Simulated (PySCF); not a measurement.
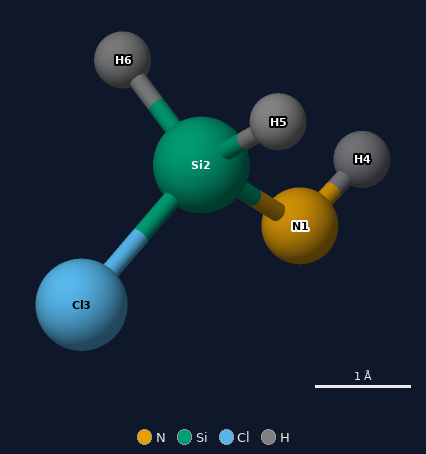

*The starting structure (ball-and-stick view, seen at a tilt; atoms are numbered from 1 in the order of the input).*

Bond lengths as drawn: Cl–Si 2.04 Å, H–N 1.02 Å, H–Si 1.48 Å and N–Si 1.74 Å.

**Geometry relaxation of SiNH3Cl**

SiNH3Cl, multiplicity 2, computed with HF/cc-pVDZ, UHF (PySCF 2.14.0).

The geometry comes from this level: PBE0-D4/def2-TZVP. Figures and captions count atoms from 1; the log counts them from 0 in places.

**Output**
```
#|     Arguments passed to driver run_optimizer():      |#
convergence_set           GAU_TIGHT
customengine              <pyscf.geomopt.geometric_solver.PySCFEngine object>
maxiter                   60
----------------------------------------------------------
Custom engine selected.
Bonds will be generated from interatomic distances less than 1.20 times sum of covalent radii
18 internal coordinates being used (instead of 18 Cartesians)
Internal coordinate system (atoms numbered from 1):
Distance 1-2
Distance 1-4
Distance 2-3
Distance 2-5
Distance 2-6
Angle 2-1-4
Angle 1-2-3
Angle 1-2-5
Angle 1-2-6
Angle 3-2-5
Angle 3-2-6
Angle 5-2-6
Dihedral 4-1-2-3
Dihedral 4-1-2-5
Dihedral 4-1-2-6
Translation-X 1-6
Translation-Y 1-6
Translation-Z 1-6
Rotation-A 1-6
Rotation-B 1-6
Rotation-C 1-6
<class 'geometric.internal.Distance'> : 5
<class 'geometric.internal.Angle'> : 7
<class 'geometric.internal.Dihedral'> : 3
<class 'geometric.internal.TranslationX'> : 1
<class 'geometric.internal.TranslationY'> : 1
<class 'geometric.internal.TranslationZ'> : 1
<class 'geometric.internal.RotationA'> : 1
<class 'geometric.internal.RotationB'> : 1
<class 'geometric.internal.RotationC'> : 1
> ===== Optimization Info: ====
> Job type: Energy minimization
> Maximum number of optimization cycles: 60
> Initial / maximum trust radius (Angstrom): 0.100 / 0.300
> Convergence Criteria:
> Will converge when all 5 criteria are reached:
>  |Delta-E| < 1.00e-06
>  RMS-Grad  < 1.00e-05
>  Max-Grad  < 1.50e-05
>  RMS-Disp  < 4.00e-05
>  Max-Disp  < 6.00e-05
> === End Optimization Info ===

Geometry optimization cycle 1
Cartesian coordinates (Angstrom)
 Atom        New coordinates             dX        dY        dZ
   N  -1.120700  -0.619300  -0.515800    0.000000  0.000000  0.000000
  Si   0.327700   0.083100   0.143100   -0.000000  0.000000  0.000000
  Cl   1.532200  -1.405400   0.854900   -0.000000  0.000000  0.000000
   H  -1.761400   0.086800  -0.887700    0.000000  0.000000  0.000000
   H   1.072900   0.808700  -0.916500    0.000000  0.000000  0.000000
   H  -0.008600   0.982100   1.275900    0.000000  0.000000  0.000000

WARN: Mole.unit (angstrom) is changed to Bohr

WARN: HOMO -0.242515158320107 >= LUMO -0.242515158320107

converged SCF energy = -804.65239413231  <S^2> = 0.75790004  2S+1 = 2.0078845
--------------- DFUHF_Scanner gradients ---------------
         x                y                z
0 N     0.0152190052     0.0007156779     0.0074505750
1 Si    -0.0033520001    -0.0177390776    -0.0002431234
2 Cl    -0.0079790538     0.0100774518    -0.0047351789
3 H    -0.0038401274     0.0049653019    -0.0022868921
4 H     0.0006297853     0.0008857769    -0.0014135598
5 H    -0.0006776092     0.0010948692     0.0012281792
----------------------------------------------
cycle 1: E = -804.652394132  dE = -804.652  norm(grad) = 0.029193
Step    0 : Gradient = 1.192e-02/1.805e-02 (rms/max) Energy = -804.6523941323
Hessian Eigenvalues: 2.30000e-02 5.00000e-02 5.00000e-02 ... 3.01139e-01 3.15411e-01 4.37973e-01

Geometry optimization cycle 2
Cartesian coordinates (Angstrom)
 Atom        New coordinates             dX        dY        dZ
   N  -1.136832  -0.618613  -0.523818   -0.016132  0.000687 -0.008018
  Si   0.330749   0.093083   0.143799    0.003049  0.009983  0.000699
  Cl   1.544489  -1.417906   0.861976    0.012289 -0.012506  0.007076
   H  -1.776531   0.077386  -0.894421   -0.015131 -0.009414 -0.006721
   H   1.078884   0.814653  -0.909050    0.005984  0.005953  0.007450
   H   0.001340   0.987398   1.275414    0.009940  0.005298 -0.000486
converged SCF energy = -804.653182875111  <S^2> = 0.75794814  2S+1 = 2.0079324
--------------- DFUHF_Scanner gradients ---------------
         x                y                z
0 N     0.0005417251     0.0020175935     0.0001079980
1 Si     0.0014903934    -0.0051985842     0.0011458744
2 Cl    -0.0018904648     0.0029700463    -0.0011677008
3 H     0.0001376212    -0.0006713082     0.0001210632
4 H    -0.0001781512     0.0004471868    -0.0000245654
5 H    -0.0001011238     0.0004350659    -0.0001826694
----------------------------------------------
cycle 2: E = -804.653182875  dE = -0.000788743  norm(grad) = 0.00704581
Step    1 : Displace = 1.532e-02/1.905e-02 (rms/max) Trust = 1.000e-01 (=) Grad = 2.876e-03/5.528e-03 (rms/max) E (change) = -804.6531828751 (-7.887e-04) Quality = 1.150
Hessian Eigenvalues: 2.30000e-02 5.00000e-02 5.00000e-02 ... 2.56179e-01 3.25415e-01 4.53467e-01

Geometry optimization cycle 3
Cartesian coordinates (Angstrom)
 Atom        New coordinates             dX        dY        dZ
   N  -1.137420  -0.621504  -0.523882   -0.000588 -0.002891 -0.000064
  Si   0.329747   0.100497   0.142719   -0.001001  0.007415 -0.001080
  Cl   1.543227  -1.422386   0.861713   -0.001262 -0.004480 -0.000263
   H  -1.777792   0.074401  -0.894811   -0.001261 -0.002985 -0.000390
   H   1.081989   0.815956  -0.910294    0.003105  0.001304 -0.001244
   H   0.002349   0.989035   1.278455    0.001008  0.001638  0.003041
converged SCF energy = -804.653244296119  <S^2> = 0.7579613  2S+1 = 2.0079455
--------------- DFUHF_Scanner gradients ---------------
         x                y                z
0 N    -0.0004500343     0.0004251230    -0.0002555533
1 Si     0.0006695681    -0.0007961283     0.0003928038
2 Cl    -0.0003742983     0.0005462206    -0.0002277676
3 H     0.0001891895    -0.0003709412     0.0001227045
4 H    -0.0000315819     0.0001001706     0.0000131080
5 H    -0.0000028431     0.0000955554    -0.0000452953
----------------------------------------------
cycle 3: E = -804.653244296  dE = -6.1421e-05  norm(grad) = 0.00154473
Step    2 : Displace = 4.547e-03/7.558e-03 (rms/max) Trust = 1.414e-01 (+) Grad = 6.306e-04/1.112e-03 (rms/max) E (change) = -804.6532442961 (-6.142e-05) Quality = 1.157
Hessian Eigenvalues: 2.30000e-02 5.00000e-02 5.00000e-02 ... 2.49399e-01 3.27984e-01 4.51072e-01

Geometry optimization cycle 4
Cartesian coordinates (Angstrom)
 Atom        New coordinates             dX        dY        dZ
   N  -1.137093  -0.622065  -0.523676    0.000327 -0.000561  0.000206
  Si   0.329252   0.101788   0.142374   -0.000495  0.001291 -0.000345
  Cl   1.543289  -1.423130   0.861803    0.000062 -0.000744  0.000090
   H  -1.777445   0.074592  -0.894657    0.000347  0.000191  0.000155
   H   1.082145   0.815822  -0.910910    0.000156 -0.000134 -0.000616
   H   0.001952   0.988992   1.278967   -0.000397 -0.000043  0.000511
converged SCF energy = -804.653246737601  <S^2> = 0.75796263  2S+1 = 2.0079468
--------------- DFUHF_Scanner gradients ---------------
         x                y                z
0 N    -0.0000844112    -0.0000322833    -0.0000390656
1 Si     0.0001503393     0.0000042152     0.0000737532
2 Cl    -0.0000483824     0.0000298232    -0.0000262145
3 H    -0.0000044935    -0.0000178101    -0.0000008205
4 H    -0.0000134992     0.0000091617     0.0000103154
5 H     0.0000004469     0.0000068934    -0.0000179681
----------------------------------------------
cycle 4: E = -804.653246738  dE = -2.44148e-06  norm(grad) = 0.000206764
Step    3 : Displace = 8.251e-04/1.425e-03 (rms/max) Trust = 2.000e-01 (+) Grad = 8.441e-05/1.675e-04 (rms/max) E (change) = -804.6532467376 (-2.441e-06) Quality = 1.067
Hessian Eigenvalues: 2.30000e-02 5.00000e-02 5.00000e-02 ... 2.41798e-01 3.16455e-01 4.51136e-01

Geometry optimization cycle 5
Cartesian coordinates (Angstrom)
 Atom        New coordinates             dX        dY        dZ
   N  -1.137099  -0.622030  -0.523682   -0.000006  0.000035 -0.000005
  Si   0.329094   0.101754   0.142299   -0.000158 -0.000034 -0.000075
  Cl   1.543495  -1.423024   0.861896    0.000206  0.000106  0.000093
   H  -1.777310   0.074808  -0.894607    0.000135  0.000216  0.000050
   H   1.082100   0.815653  -0.911030   -0.000045 -0.000169 -0.000120
   H   0.001819   0.988838   1.279025   -0.000132 -0.000154  0.000058
converged SCF energy = -804.653246792541  <S^2> = 0.75796193  2S+1 = 2.0079461
--------------- DFUHF_Scanner gradients ---------------
         x                y                z
0 N    -0.0000148337    -0.0000191602    -0.0000057614
1 Si     0.0000259221     0.0000115240     0.0000118409
2 Cl    -0.0000105459    -0.0000011001    -0.0000051230
3 H    -0.0000002677     0.0000008748    -0.0000002253
4 H    -0.0000009660     0.0000040792     0.0000013382
5 H     0.0000006912     0.0000037823    -0.0000020694
----------------------------------------------
cycle 5: E = -804.653246793  dE = -5.4941e-08  norm(grad) = 4.17528e-05
Step    4 : Displace = 2.051e-04/2.608e-04 (rms/max) Trust = 2.828e-01 (+) Grad = 1.705e-05/3.074e-05 (rms/max) E (change) = -804.6532467925 (-5.494e-08) Quality = 1.212
Hessian Eigenvalues: 2.30000e-02 5.00000e-02 5.00000e-02 ... 2.21824e-01 3.10154e-01 4.51857e-01

Geometry optimization cycle 6
Cartesian coordinates (Angstrom)
 Atom        New coordinates             dX        dY        dZ
   N  -1.137121  -0.621977  -0.523697   -0.000022  0.000053 -0.000015
  Si   0.329055   0.101704   0.142283   -0.000039 -0.000050 -0.000015
  Cl   1.543615  -1.422949   0.861949    0.000120  0.000075  0.000054
   H  -1.777295   0.074904  -0.894607    0.000015  0.000096 -0.000000
   H   1.082073   0.815564  -0.911062   -0.000027 -0.000089 -0.000032
   H   0.001773   0.988753   1.279033   -0.000047 -0.000085  0.000009
converged SCF energy = -804.653246797304  <S^2> = 0.75796173  2S+1 = 2.0079459
--------------- DFUHF_Scanner gradients ---------------
         x                y                z
0 N     0.0000031674    -0.0000038580     0.0000018834
1 Si    -0.0000028037     0.0000006522    -0.0000014407
2 Cl     0.0000001874    -0.0000015774     0.0000002032
3 H    -0.0000010362     0.0000029016    -0.0000007561
4 H    -0.0000001025     0.0000010055     0.0000007659
5 H     0.0000005877     0.0000008762    -0.0000006556
----------------------------------------------
cycle 6: E = -804.653246797  dE = -4.76291e-09  norm(grad) = 7.38955e-06
Step    5 : Displace = 9.939e-05/1.512e-04 (rms/max) Trust = 3.000e-01 (+) Grad = 3.017e-06/5.335e-06 (rms/max) E (change) = -804.6532467973 (-4.763e-09) Quality = 1.077
Hessian Eigenvalues: 2.29999e-02 4.99990e-02 5.00000e-02 ... 2.24278e-01 3.17591e-01 4.52693e-01

Geometry optimization cycle 7
Cartesian coordinates (Angstrom)
 Atom        New coordinates             dX        dY        dZ
   N  -1.137125  -0.621965  -0.523700   -0.000004  0.000011 -0.000003
  Si   0.329056   0.101702   0.142284    0.000002 -0.000002  0.000001
  Cl   1.543624  -1.422940   0.861953    0.000008  0.000009  0.000004
   H  -1.777302   0.074908  -0.894610   -0.000006  0.000004 -0.000003
   H   1.082077   0.815552  -0.911068    0.000004 -0.000012 -0.000006
   H   0.001770   0.988742   1.279041   -0.000003 -0.000011  0.000007
converged SCF energy = -804.65324679743  <S^2> = 0.7579617  2S+1 = 2.0079459
--------------- DFUHF_Scanner gradients ---------------
         x                y                z
0 N     0.0000004080    -0.0000008569     0.0000002951
1 Si    -0.0000005091    -0.0000000628    -0.0000002618
2 Cl    -0.0000000367    -0.0000003857     0.0000000021
3 H    -0.0000000588     0.0000004886    -0.0000000862
4 H     0.0000000775     0.0000004234     0.0000000798
5 H     0.0000001192     0.0000003934    -0.0000000291
----------------------------------------------
cycle 7: E = -804.653246797  dE = -1.25397e-10  norm(grad) = 1.44246e-06
```

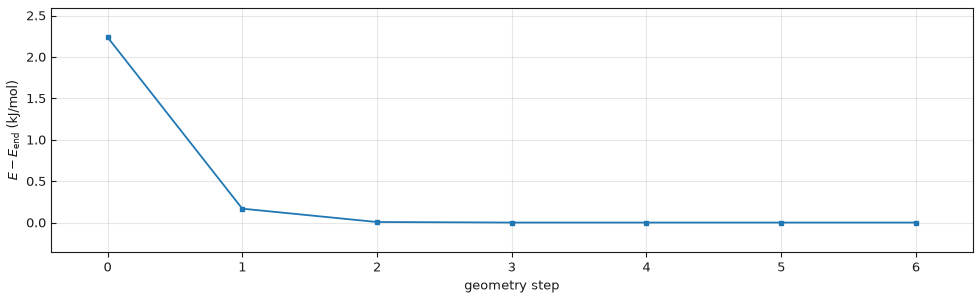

*Progress of the relaxation, step by step (steps are counted from 0).*

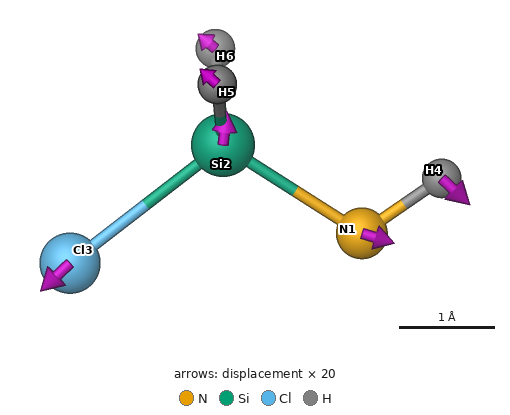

*The starting structure with the displacements as pink arrows, magnified 20 times (ball-and-stick view, seen at a tilt). The two geometries are laid on each other by the best rigid fit.*

After 6 geometry steps the energy has fallen by 2.24 kJ/mol. The largest force component goes from 0.91 to under 0.0001 eV/Å. The atom that moves furthest after the best rigid fit is Cl3 (0.022 Å). Largest moves by element: Cl 0.022 Å, H 0.021 Å, Si 0.019 Å, N 0.018 Å. Among the contacts that change: Si2–Cl3 2.043 → 2.078 Å, N1–Si2 1.739 → 1.765 Å, N1–H4 1.023 → 1.016 Å, Si2–H5 1.485 → 1.479 Å. (Atoms are counted from 1 in the order of the input.)

```
Step    6 : Displace = 1.124e-05/1.463e-05 (rms/max) Trust = 3.000e-01 (=) Grad = 5.889e-07/9.939e-07 (rms/max) E (change) = -804.6532467974 (-1.254e-10) Quality = 1.419
Hessian Eigenvalues: 2.29999e-02 4.99990e-02 5.00000e-02 ... 2.24278e-01 3.17591e-01 4.52693e-01
Converged! =D

converged: True
N          -1.13712495       -0.62196513       -0.52369959
Si          0.32905627        0.10170214        0.14228412
Cl          1.54362353       -1.42294005        0.86195322
H          -1.77730160        0.07490828       -0.89461049
H           1.08207675        0.81555229       -0.91106793
H           0.00177000        0.98874246        1.27904067

WARN: HOMO -0.241520802469702 >= LUMO -0.241520802469702

converged SCF energy = -804.653246797428  <S^2> = 0.75796129  2S+1 = 2.0079455
Final energy -804.653246797428
```

**Trajectory as extended XYZ (Å, eV, eV/Å), 7 frames, from step=0 to step=6**
```
6
Properties=species:S:1:pos:R:3:forces:R:3 step=0 energy=-21895.70709
N    -1.1207   -0.6193   -0.5158   -0.7826  -0.0368  -0.3831
Si    0.3277    0.0831    0.1431    0.1724   0.9122   0.0125
Cl    1.5322   -1.4054    0.8549    0.4103  -0.5182   0.2435
H    -1.7614    0.0868   -0.8877    0.1975  -0.2553   0.1176
H     1.0729    0.8087   -0.9165   -0.0324  -0.0455   0.0727
H    -0.0086    0.9821    1.2759    0.0348  -0.0563  -0.0632
6
Properties=species:S:1:pos:R:3:forces:R:3 step=1 energy=-21895.72855
N    -1.1368   -0.6186   -0.5238   -0.0279  -0.1037  -0.0056
Si    0.3307    0.0931    0.1438   -0.0766   0.2673  -0.0589
Cl    1.5445   -1.4179    0.8620    0.0972  -0.1527   0.0600
H    -1.7765    0.0774   -0.8944   -0.0071   0.0345  -0.0062
H     1.0789    0.8147   -0.9091    0.0092  -0.0230   0.0013
H     0.0013    0.9874    1.2754    0.0052  -0.0224   0.0094
6
Properties=species:S:1:pos:R:3:forces:R:3 step=2 energy=-21895.73022
N    -1.1374   -0.6215   -0.5239    0.0231  -0.0219   0.0131
Si    0.3297    0.1005    0.1427   -0.0344   0.0409  -0.0202
Cl    1.5432   -1.4224    0.8617    0.0192  -0.0281   0.0117
H    -1.7778    0.0744   -0.8948   -0.0097   0.0191  -0.0063
H     1.0820    0.8160   -0.9103    0.0016  -0.0052  -0.0007
H     0.0023    0.9890    1.2785    0.0001  -0.0049   0.0023
6
Properties=species:S:1:pos:R:3:forces:R:3 step=3 energy=-21895.73029
N    -1.1371   -0.6221   -0.5237    0.0043   0.0017   0.0020
Si    0.3293    0.1018    0.1424   -0.0077  -0.0002  -0.0038
Cl    1.5433   -1.4231    0.8618    0.0025  -0.0015   0.0013
H    -1.7774    0.0746   -0.8947    0.0002   0.0009   0.0000
H     1.0821    0.8158   -0.9109    0.0007  -0.0005  -0.0005
H     0.0020    0.9890    1.2790    0.0000  -0.0004   0.0009
6
Properties=species:S:1:pos:R:3:forces:R:3 step=4 energy=-21895.73029
N    -1.1371   -0.6220   -0.5237    0.0008   0.0010   0.0003
Si    0.3291    0.1018    0.1423   -0.0013  -0.0006  -0.0006
Cl    1.5435   -1.4230    0.8619    0.0005   0.0001   0.0003
H    -1.7773    0.0748   -0.8946    0.0000   0.0000   0.0000
H     1.0821    0.8157   -0.9110    0.0001  -0.0002  -0.0001
H     0.0018    0.9888    1.2790    0.0000  -0.0002   0.0001
6
Properties=species:S:1:pos:R:3:forces:R:3 step=5 energy=-21895.73029
N    -1.1371   -0.6220   -0.5237   -0.0002   0.0002  -0.0001
Si    0.3291    0.1017    0.1423    0.0001   0.0000   0.0001
Cl    1.5436   -1.4229    0.8619    0.0000   0.0001   0.0000
H    -1.7773    0.0749   -0.8946    0.0001  -0.0001   0.0000
H     1.0821    0.8156   -0.9111    0.0000  -0.0001   0.0000
H     0.0018    0.9888    1.2790    0.0000   0.0000   0.0000
6
Properties=species:S:1:pos:R:3:forces:R:3 step=6 energy=-21895.73029
N    -1.1371   -0.6220   -0.5237    0.0000   0.0000   0.0000
Si    0.3291    0.1017    0.1423    0.0000   0.0000   0.0000
Cl    1.5436   -1.4229    0.8620    0.0000   0.0000   0.0000
H    -1.7773    0.0749   -0.8946    0.0000   0.0000   0.0000
H     1.0821    0.8156   -0.9111    0.0000   0.0000   0.0000
H     0.0018    0.9887    1.2790    0.0000   0.0000   0.0000
```

The run was set up as follows.

**Input (job.py)**
```python
from pyscf import gto, scf
from pyscf import df
from pyscf.geomopt.geometric_solver import kernel as optimise

molecule = gto.M(
    atom='''
N   -1.120700  -0.619300  -0.515800
Si   0.327700   0.083100   0.143100
Cl   1.532200  -1.405400   0.854900
H   -1.761400   0.086800  -0.887700
H    1.072900   0.808700  -0.916500
H   -0.008600   0.982100   1.275900
''',
    spin=1,
    basis='cc-pvdz',
    max_memory=1860,
    verbose=3,
)

mf = scf.UHF(molecule)
mf = mf.density_fit(auxbasis=df.aug_etb(molecule, beta=2.0))
mf.conv_tol = 1e-10
converged, mol_eq = optimise(mf, maxsteps=60, convergence_set='GAU_TIGHT')
print('converged:', converged)
print(mol_eq.tostring())

mf.reset(mol_eq)
molecule = mol_eq
mf.kernel()
if not mf.converged:
    mf = mf.newton().run(mf.mo_coeff, mf.mo_occ)
etot = mf.e_tot
print('Final energy', etot)
```

Launched with:
```bash
OMP_NUM_THREADS=1 python job.py
```

**Results in brief**

| quantity | value |
| --- | --- |
| outcome | converged |
| total energy | −804.653247 hartree |
| basis functions | 65 |
| ⟨S²⟩ | 0.758 |
| dipole moment | 3.07 D |
| hardware | 1 thread of Arm Neoverse V1, 24 GiB of memory available, shared host |
| wall time | 13 s |
| peak memory | 0.2 GiB |
